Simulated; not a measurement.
**Run report: HfO2, single-point calculation**

System: HfO2 (slab, 6 atoms in the cell).
Method: DFT, PBE, dispersion d3bj, plane waves, PAW, no spin polarisation.

Figures and captions count atoms from 1; the log counts them from 0 in places.

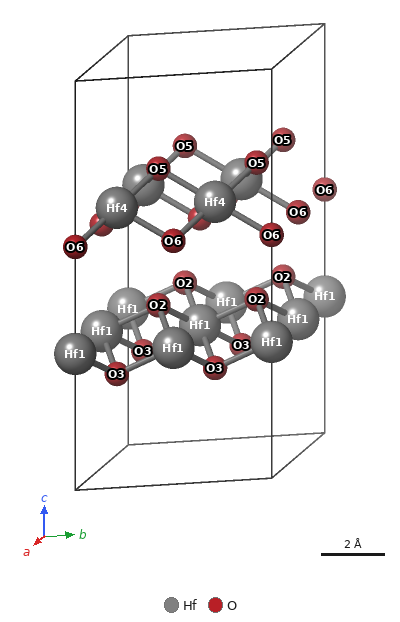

The structure as given in the input (ball-and-stick view of the 2 × 2 repeat of the cell, with the vacuum cut short, seen slightly off an axis; atoms are numbered from 1 in the order of the input).

### Key numbers

- outcome: converged
- electrons treated: 76
- free energy: −33722.8390 eV
- Fermi energy: −5.471 eV
- gap on the k-point mesh: 4.60 eV
- largest force (length of the vector): 0.001 eV/Å
- hardware: 1 thread of AMD EPYC (Zen 5), 32 GiB of memory available, shared host
- wall time: 11 s
- peak memory: 0.64 GiB

### Remarks

Settings chosen away from the usual ones: scf.convergence.dr2_threshold set to 1e-05. These settings are looser than, or depart from, a standard set-up, so the numbers are not reference values for this system. Warnings of the run: the SCF threshold is loose for the printed forces; the SCF threshold is looser than advised for the printed stress. Spin–orbit coupling is left out, which matters for Hf.

### Input file
```yaml
crystal:
  lattice:
    - [3.2427024241, 0.0, 0.0]
    - [-1.621351212, 2.8082626762, 0.0]
    - [0.0, 0.0, 40.3854576128]
  atoms:
    - { symbol: Hf, position: [0.0, 0.0, 0.4445789226] }
    - { symbol: O, position: [0.3333333333, 0.6666666667, 0.4684774276] }
    - { symbol: O, position: [0.6666666667, 0.3333333333, 0.4204679199] }
    - { symbol: Hf, position: [0.6666666667, 0.3333333333, 0.5554533849] }
    - { symbol: O, position: [0.3333333333, 0.6666666667, 0.5795509764] }
    - { symbol: O, position: [0.0, 0.0, 0.5314713686] }
  periodic: [true, true, false]
basis:
  ecutwfc: 420
kpoints:
  mp_grid: { grid: [12, 12, 1] }
hamiltonian:
  xc: pbe
  dispersion: d3bj
scf:
  occupations: { method: gaussian, width: 0.02 }
  convergence: { dr2_threshold: 1.0e-05 }
output:
  forces: true
  eigenvalues: true
  stress: true
```

Command:
```bash
dft run input.yaml --threads 1 --pin off --max-ram 2560MiB --backend cpu --events-out ev --progress --plain --runs-dir out
```

### Log
```
Warning: scf.convergence.dr2_threshold = 1e-5 eV is looser than this run's default, which is 1e-7 eV or tighter. The error in the forces grows as the threshold's square root, so leave the key out unless less accurate forces are enough
Warning: output.stress: scf.convergence.dr2_threshold = 1e-5 eV is looser than the 6e-10 eV advised for a printed stress (1e-10 eV for each atom of the cell: 6). What an SCF threshold leaves in a stress goes as its square root, and in the free energy as the threshold itself, and one threshold admits the most on a small cell: of the crystals measured, under no hybrid functional and no lock of the moments, on runs that ended without the residual-converged pass, on stresses that held no estimate of that error, the worst erred by over 100 MPa in a component at 1e-7 eV an atom and by under 5 at 1e-10. Set scf.convergence.dr2_threshold to 6e-10 eV or tighter. The threshold is an SCF's pass mark: one that does not reach it within its budget of iterations ends unconverged, or closes short of it on a stop that the run arms, and scf.convergence.dr2_threshold's page says what that costs each kind of run
Engine: dft, x86_64-unknown-linux-gnu
Pseudopotentials: kind: paw
Pseudopotential: Hf, paw, valence charge 26, recommended cutoff 420 eV (normal), Hf.paw
Pseudopotential: O, paw, valence charge 6, recommended cutoff 420 eV (normal), O.paw
Functional definition: PBE
  parameter kappa = 0.804
  parameter beta = 0.06672455060314922
  exchange = pbe_x(kappa = kappa, mu = beta*pi^2/3)
  correlation = pbe_c(beta = beta)
Crystal: 6 atoms, lattice volume = 367.765 Å³
Basis set: ecut = 420 eV, 7311 PW (Γ), exchange–correlation on 48×48×540 points (8 copies of the dense FFT grid, shifted against one another)
Bands: 46, of which v1, the nominal top of the filled ones, is band 38 counted from 1 (37 counted from 0)
Symmetry: 6 space group operations
Space group: P3m1 (ITA 156), of the structure as read, at distance tolerance 7.2e-5 Å
k-points: 19 of 144 (time reversal used)
Non-local potential: Hf, projectors of the file, l = 0: 3, l = 1: 2, l = 2: 2, l = 3: 3
Non-local potential: O, projectors of the file, l = 0: 2, l = 1: 2, l = 2: 1
PAW form: soft (Blöchl's): semilocal exchange-correlation on the pseudo side does not see the compensation charge
PAW one-centre angular grid: Hf, 590 points (default); XC on 64 Gauss nodes
PAW one-centre angular grid: O, 110 points (default); XC on 64 Gauss nodes
Initial density: superposition of atomic densities (neutral atoms: chi_scale 0, normalization atom), corrected by the library's trained network
Initial wavefunctions: pseudopotential atomic-orbital guess
Functional: x = pbe(κ = 0.804, μ = 0.2195149727645171), c = pbe(β = 0.06672455060314922)
SCF iter   1: F=—  HF=-33722.841090 eV  |F-HF|=—  |Δ(HF+E_count)|=         —  Δρ=1.37e-3  dr2=1.56e-2  ethr=1.77e-3  ⟨swp⟩=12.9  Hψ=5297  notcnv=0  defer=3
preconditioner: auto → Resta (q_TF=auto, 2.098 Å⁻¹)  ε∞=1.9  [insulator: Δε(μ)=4.685 eV  Ē_g=17.730 eV  σ=0.020 eV  W_gap=1.00  n_scr=26 (ndim 8)  ℏωp=16.4 eV  f_vac=0.774  D(μ)=0.00/eV (n_scr^D=0)  ε∞_Penn≈1.9  vacuum switching on, ρ_ref=2.3e-2 e/Å³]
SCF iter   2: F=—  HF=-33722.839587 eV  |F-HF|=—  |Δ(HF+E_count)|=   1.50e-3  Δρ=1.20e-3  dr2=6.25e-3  ethr=2.05e-5  ⟨swp⟩=5.0  Hψ=2748  notcnv=0  defer=38
SCF iter   3: F=—  HF=-33722.838777 eV  |F-HF|=—  |Δ(HF+E_count)|=   8.11e-4  Δρ=4.95e-4  dr2=1.27e-3  ethr=8.22e-6  ⟨swp⟩=3.1  Hψ=1783  notcnv=0  defer=38
SCF iter   4: F=—  HF=-33722.838884 eV  |F-HF|=—  |Δ(HF+E_count)|=   1.08e-4  Δρ=2.29e-4  dr2=2.10e-4  ethr=1.67e-6  ⟨swp⟩=3.2  Hψ=1669  notcnv=0  defer=38
SCF iter   5: F=—  HF=-33722.838961 eV  |F-HF|=—  |Δ(HF+E_count)|=   7.69e-5  Δρ=7.28e-5  dr2=1.95e-5  ethr=2.76e-7  ⟨swp⟩=2.9  Hψ=1705  notcnv=0  defer=38
iter 6 met the thresholds in force, and the SCF goes on: an eigenvalue changes by 12.04 meV, over its tolerance of 10.00 meV (output.eigenvalues, Limitations)
SCF iter   6: F=-33722.838982 eV  HF=-33722.838980 eV  |F-HF|=1.98e-6  |Δ(HF+E_count)|=   1.91e-5  Δρ=2.93e-5  dr2=2.01e-6  ethr=1.32e-8  ⟨swp⟩=22.2  Hψ=6299  notcnv=0
SCF iter   7: F=-33722.838983 eV  HF=-33722.838982 eV  |F-HF|=8.73e-8  |Δ(HF+E_count)|=   2.32e-6  Δρ=6.38e-6  dr2=1.05e-7  ethr=2.64e-9  ⟨swp⟩=9.9  Hψ=4159  notcnv=0
SCF 1 converged in 7 iterations: F = -33722.838983 eV  dr2 = 1.05e-7
  greatest PAW one-centre occupation: 0.999 electrons in one spin orbital (limit 2), on the Hf atom at site 0 (counted from 0), in its partial waves of l = 0
```

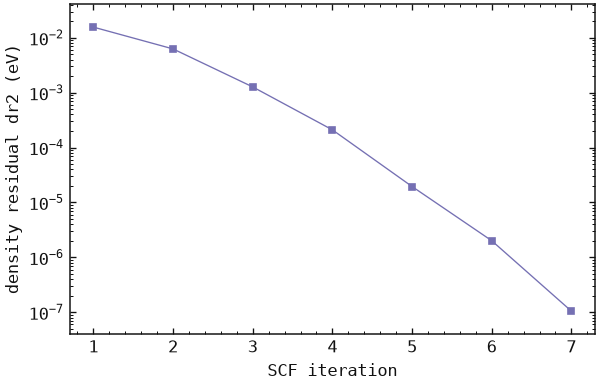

Convergence of the self-consistent field: density residual dr2 against the SCF iteration. The residual falls at every step.

```
SCF converged after 7 iterations
an eigenvalue changed by more than its tolerance at an iteration that met the thresholds in force, so the SCF went on 1 time: the last check found none over its tolerance
Free energy (F): -33722.838983 eV
Harris-Foulkes:  -33722.838982 eV  (|F-HF|=8.73e-8)
Internal energy: -33722.838983 eV  (E = F + TS)
E sigma→0 (E₀):  -33722.838983 eV
Fermi energy:    -5.470837 eV
--- Per-component energies (eV) ---
  E_band       = -1636.153427
  E_kinetic    = 1541.082716
  E_local      = -438949.781017  (includes V_loc(G=0)·N_el)
  E_nonlocal   = -2294.020814
  E_hartree    = 218133.905715
  E_xc         = -894.440806
  E_vxc        = -907.858909  (∫ρ·V_xc dr)
  E_paw        = -14486.696642  (= ΣΔE_a)
  E_vpaw       = 2706.621324  (= ΣTr[D̂ρ^β])
  E_aug_tail   = 0.009845  (compensation charges beyond the density's cutoff)
  E_ewald      = 203227.973713
  E_disp       = -0.871691  (pairwise vdW)
  E_smearing   = -0.000000  (= −TS)
  E_closure    = 0.000000  (closes the sum)
  Σ components = -33722.838983   (vs F -33722.838983, Δ=0.00e0)
--- Forces (eV/Å), atoms counted from 1 ---
  atom   1  Hf     0.00000000     0.00000000    -0.00015286
  atom   2  O      0.00000000     0.00000000    -0.00000916
  atom   3  O     -0.00000000    -0.00000000    -0.00051307
  atom   4  Hf    -0.00000000     0.00000000     0.00022352
  atom   5  O      0.00000000     0.00000000     0.00035984
  atom   6  O      0.00000000    -0.00000000     0.00006826
  max |Σ_I F_I| component: 2.35e-5 eV/Å
--- 2D stress c σ (N/m, compression-positive) ---
        0.353127       0.000000       0.000000
        0.000000       0.353127       0.000000
        0.000000       0.000000       0.000000
  P = ½ c Tr σ = 0.3531 N/m
--- Band table (eV; the first three rows and the last of 19) ---
  k-point 0: bands = ["-68.0582", "-67.8580", "-36.9630", "-36.7622", "-36.4942", "-36.4942", "-36.2956", "-36.2956", "-25.0834", "-24.8742", "-23.3665", "-23.1475", "-17.9124", "-17.9124", "-17.9109", "-17.8741", "-17.8741", "-17.7890", "-17.7424", "-17.7122", "-17.7122", "-17.7101", "-17.6733", "-17.6733", "-17.5886", "-17.5407", "-11.5604", "-11.5604", "-11.4562", "-11.3740", "-11.3740", "-10.8561", "-8.8126", "-8.1945", "-8.1945", "-8.0593", "-7.9947", "-7.9947", "-2.8237", "-2.8237", "-2.6267", "-2.6267", "-2.4357", "-2.0092 (-2.0092°)", "-0.6064", "-0.3789"]
  k-point 1: bands = ["-68.0558", "-67.8556", "-36.9515", "-36.7508", "-36.5528", "-36.5044", "-36.3543", "-36.3058", "-24.9750", "-24.7659", "-23.4245", "-23.2078", "-17.9096", "-17.9093", "-17.9089", "-17.8771", "-17.8746", "-17.7941", "-17.7516", "-17.7091", "-17.7091", "-17.7084", "-17.6763", "-17.6737", "-17.5937", "-17.5502", "-11.5587", "-11.4734", "-11.4118", "-11.2862", "-11.2669", "-10.7789", "-8.7188", "-8.4855", "-8.2985", "-8.2835", "-8.0958", "-7.9681", "-2.8336", "-2.6580", "-2.6339", "-2.4608", "-2.2066", "-1.8527 (-1.8527°)", "-0.5493", "-0.3194"]
  k-point 2: bands = ["-68.0491", "-67.8490", "-36.9207", "-36.7199", "-36.7079", "-36.5322", "-36.5098", "-36.3336", "-24.6888", "-24.4806", "-23.5714", "-23.3606", "-17.9058", "-17.9007", "-17.8985", "-17.8846", "-17.8759", "-17.8072", "-17.7741", "-17.7050", "-17.7005", "-17.6983", "-17.6838", "-17.6751", "-17.6069", "-17.5731", "-11.5205", "-11.2743", "-11.2396", "-11.0497", "-11.0029", "-10.6266", "-9.1889", "-8.9519", "-8.5442", "-8.3362", "-8.2997", "-7.8586", "-2.8971", "-2.6813", "-2.2358", "-2.0386", "-1.7762", "-1.5317 (-1.5317°)", "-0.3715", "-0.1447"]
  k-point 18: bands = ["-68.0174", "-67.8172", "-37.0385", "-37.0360", "-36.8420", "-36.8376", "-36.7645", "-36.5634", "-23.7919", "-23.7540", "-23.6093", "-23.5475", "-17.9089", "-17.9015", "-17.9012", "-17.8701", "-17.8327", "-17.8267", "-17.8266", "-17.7080", "-17.7007", "-17.7004", "-17.6699", "-17.6324", "-17.6264", "-17.6261", "-10.9459", "-10.8982", "-10.8651", "-10.6914", "-10.6273", "-10.6031", "-9.1760", "-9.0999", "-8.8759", "-8.8549", "-8.6217", "-8.3775", "-2.9096", "-2.6787", "-1.5731", "-1.5296", "-1.3817", "-1.3301", "2.0640", "2.0717"]
  ° read free of the cell's end (the report's vacuum.weakly_bound_levels)
```
